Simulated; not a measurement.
## Electronic structure of C3H3F3 (SMILES C=CC(F)(F)F) in real space

Input

```
crystal:
  periodic: [false, false, false]
  atoms:
    - {symbol: C, position_ang: [0.184916, -1.279462, 0.558044]}
    - {symbol: C, position_ang: [-0.498859, -0.194320, 0.244253]}
    - {symbol: C, position_ang: [0.092575, 0.961682, -0.490195]}
    - {symbol: F, position_ang: [-0.564192, 1.188525, -1.638611]}
    - {symbol: F, position_ang: [0.003264, 2.088009, 0.234548]}
    - {symbol: F, position_ang: [1.380536, 0.784578, -0.795397]}
    - {symbol: H, position_ang: [1.230018, -1.385433, 0.293460]}
    - {symbol: H, position_ang: [-0.283523, -2.096354, 1.092732]}
    - {symbol: H, position_ang: [-1.544726, -0.067225, 0.501155]}
basis:
  gaussian: {orbitals: def2-TZVPP}
hamiltonian: {xc: pbe0, dispersion: d4}
output: {orbitals: {seedname: orbitals}}
```

Command:

```sh
dft run in.yaml --threads 4 --pin off --events-out ev --progress --plain --max-ram 10444MiB
```

Geometry: PBE0-D4/def2-TZVP.

Computed with RKS PBE0-D4/def2-TZVPP.

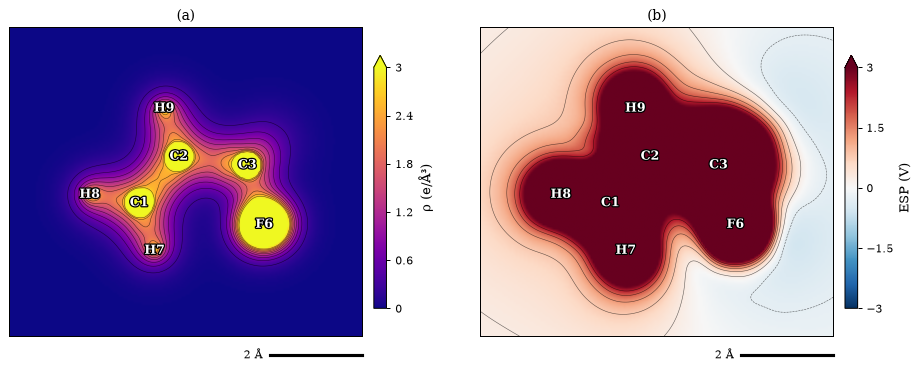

Figure 1. (a) electron density; (b) molecular electrostatic potential on the plane of atoms C1, C2 and C3.

### Describe what can be read from this map.

Atoms in the plane: C, F and H.
C–C (1.32 Å): ρ at the midpoint is about 2.4 e/Å³.
C–F (1.34 Å): ρ at the midpoint is about 2.4 e/Å³, with its minimum of 2 e/Å³ about 0.5 Å from C.
C–H (1.08 Å): ρ at the midpoint is about 2.1 e/Å³.
C–C (1.49 Å): ρ is about 1.9 e/Å³ halfway.
In this plane, outside the dense part of the molecule, the potential is most negative (−0.5 V) near F6.

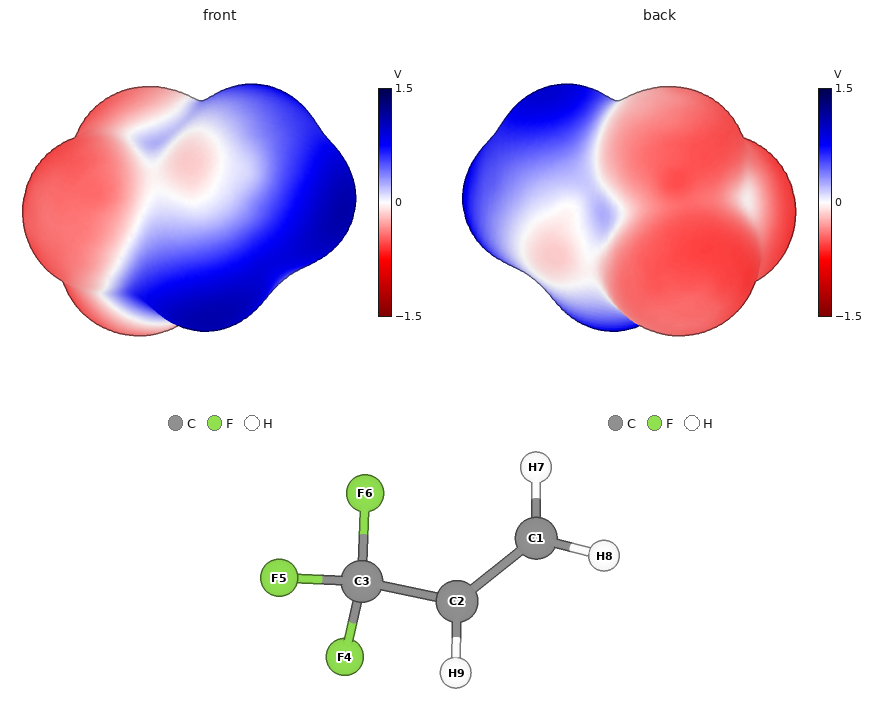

Figure 2. The electrostatic potential painted on the density surface at 0.001 e/bohr³, seen from the front and from behind; red is negative and blue positive. The bare structure is drawn below in the same view.

### Where is the surface potential most negative and most positive?

The most negative region (about −0.6 V) lies over F4 and F5, the most positive (about +1.1 V) over H8 and H9.

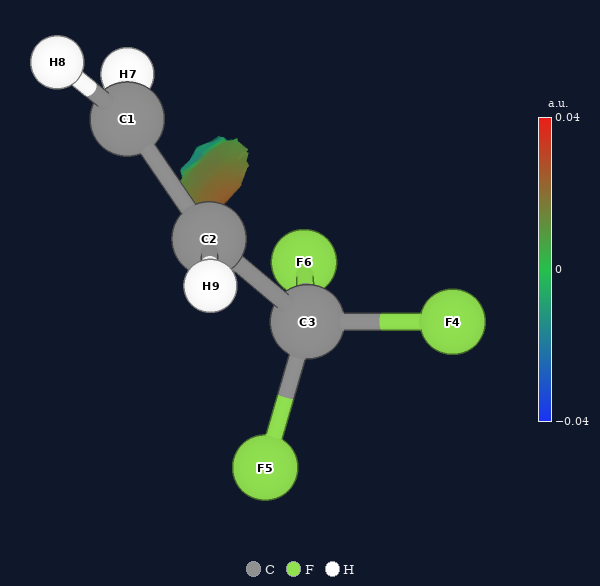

Figure 3. Non-covalent interaction (NCI) plot: the surface where the reduced density gradient is 0.6, for densities under 0.05 a.u., coloured by sign(λ₂)ρ; seen at an oblique angle.

### Which non-covalent interactions does the plot reveal?

Between C1 and H7 on one side and F6 and C3 on the other: a weak contact, attractive (blue-green) on one side and crowded (olive to red) on the other.

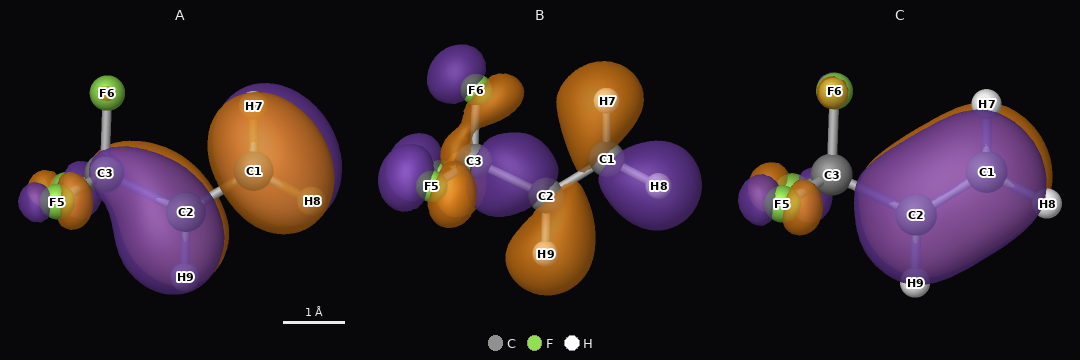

Figure 4. Three frontier orbitals at ±0.1 Å⁻³ᐟ² (orange and purple are the two phases), in no order.

### Which picture is the HOMO−1, the HOMO and the LUMO?

B is the HOMO−1 (−10.62 eV). Its weight (Hirshfeld) is mainly on C2 (about 20 %), C1 (about 15 %), C3 (about 15 %), F4 (about 10 %), F5 (about 10 %) and H8 (about 10 %). C is the HOMO (−8.79 eV). By Hirshfeld shares it lies mainly on C1 (about 40 %) and C2 (about 40 %); π-bonding across C1–C2. A is the LUMO (−0.81 eV). It lies mainly on C1 (about 40 %), C2 (about 30 %) and C3 (about 5 %); π-antibonding (π*) across C1–C2.

### What is the HOMO–LUMO gap?

7.98 eV between the orbital energies.

Time and hardware: the PBE0-D4/def2-TZVPP single point behind this (9 atoms in its input) took 2.1 s of wall time on 4 threads of Arm Neoverse V1. The host was shared, so the time is rough. The program was a development build.
